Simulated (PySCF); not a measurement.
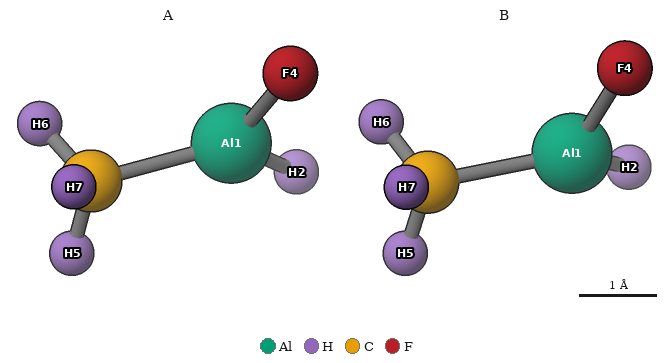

Two geometries of CH4AlF, drawn at one scale. One is the start of a relaxation, the other its converged end. Style: ball-and-stick. Shown from a free direction.

The calculation used RKS PBE0-D4/def2-TZVP, density fitting (PySCF). 

### Which of the two is the end point?

Structure A is the relaxed one. The atom that moves furthest after the best rigid fit is the Al atom (0.17 Å). By element the largest moves are Al 0.17 Å, H 0.09 Å, F 0.08 Å, C 0.02 Å. Among the contacts that change: Al–F 1.675 → 1.654 Å, Al–C 1.952 → 1.938 Å, Al–H 1.590 → 1.580 Å. Among the angles between lasting bonds that change: H–Al–C 123.2° → 126.0°. Over 9 geometry steps the energy falls by 0.112 eV.

Cost: the PBE0-D4/def2-TZVP relaxation behind this (7 atoms in its input) took 1.8 min of wall time on 4 threads of Intel Xeon at 2.5 GHz. The host was shared with other jobs, which can slow a run.
